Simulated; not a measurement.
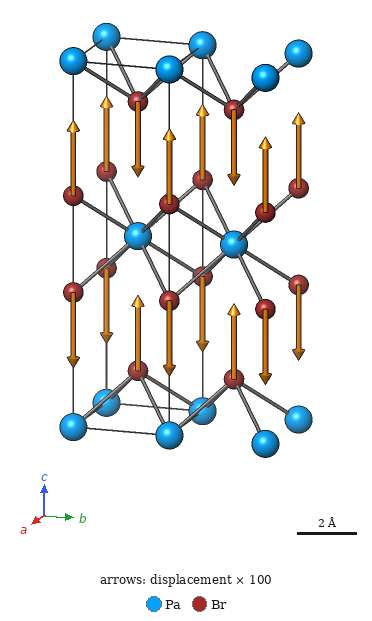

A relaxation of solid PaBr$_{2}$ (built on the MoSi2 type). The starting structure is drawn; orange arrows show the displacements (the part carried along by the change of the cell is left out), 100 times their true length.

A ball-and-stick model of the conventional cell (2 times the calculation's cell), repeated 1 × 2 × 1 with one cell outlined, seen slightly off an axis. Lengths and directions refer to the drawn axes.

Case: volume × 0.980.

Computed with DFT PBEsol, scalar-relativistic, plane waves, PAW. Settings: plane-wave cutoff 420 eV; k-point mesh 12 × 12 × 12; occupations gaussian; smearing width 0.05 eV; collinear spin; cell relaxed at fixed volume; force threshold 0.01 eV/Å; at most 40 steps.

### What happened in the run?

After 3 accepted moves (4 points after the start) the energy has fallen by 1.7 meV per atom. The largest force component goes from 0.14 to 0.00042 eV/Å. The pressure goes from 1.36 to 0.37 GPa. At 1 point the geometry stayed and the basis and grid were re-selected for the new cell (energy shift of less than 0.05 meV per atom at most each time). The largest moves relative to the cell, 0.027 Å, are those of Br atoms. Pa stays in place. The drawn cell changes at constant volume: a = b 3.478 → 3.496 Å (+0.5 %), c 12.947 → 12.813 Å (−1.0 %). Some distances before and after: Pa–Pa 3.478 → 3.496 Å, Br–Pa 2.995 → 3.011 Å. The space group stays I4/mmm (No. 139).
